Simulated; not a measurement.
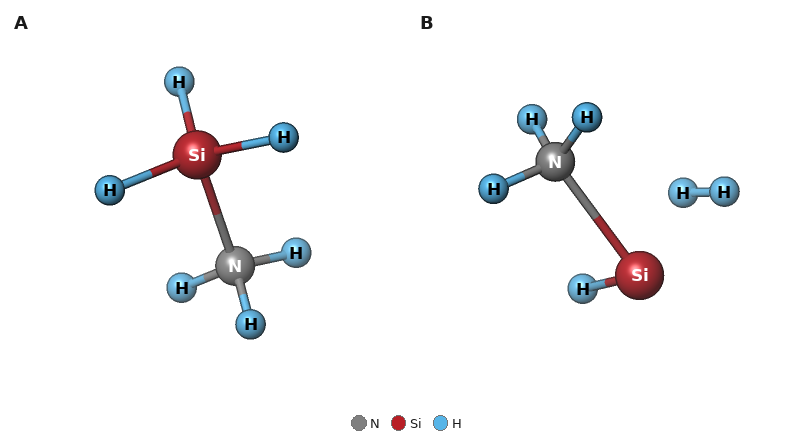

2 stationary structures of one formula. Charge +1, singlet. Geometries: PBE0-D4/def2-TZVP. Electronic energies: RHF-CCSD(T) (frozen core)/def2-TZVPP, without zero-point energy. No frequency run is at hand to confirm each as a minimum. Each is one conformer, not always the lowest.

### Which is lowest in energy, and by how much?

A is lowest (C3v); B lies 50.8 kcal/mol above it (C1).

Give E(B) − E(A) in kcal/mol at these levels too: ωB97M-V/def2-TZVPP; PBE0-D4/def2-TZVPP; PBE-D4/def2-TZVPP; r2SCAN-D4/def2-TZVPP; PBE0-D4/def2-TZVP; B3LYP-D4/def2-TZVPP; RHF-CCSD(T) (frozen core)/def2-TZVPP.

```
                               level  E(B) − E(A) (kcal/mol)
                  ωB97M-V/def2-TZVPP                   +47.6
                  PBE0-D4/def2-TZVPP                   +48.9
                   PBE-D4/def2-TZVPP                   +44.3
                r2SCAN-D4/def2-TZVPP                   +50.4
                   PBE0-D4/def2-TZVP                   +49.1
                 B3LYP-D4/def2-TZVPP                   +48.1
RHF-CCSD(T) (frozen core)/def2-TZVPP                   +50.8
```

Run times: 14 timed runs behind this (inputs of 8 atoms) took 1.1 to 9.5 s of wall time each (median 2.2 s), on 2 threads of Arm Neoverse V1. For example: PBE-D4/def2-TZVPP (2 runs), 1.1 to 1.2 s each; CCSD(T)/def2-TZVPP (2 runs), 9 to 9.5 s each. The times give a sense of scale, and aren't a controlled comparison. The hosts were shared, and the program was a development build.
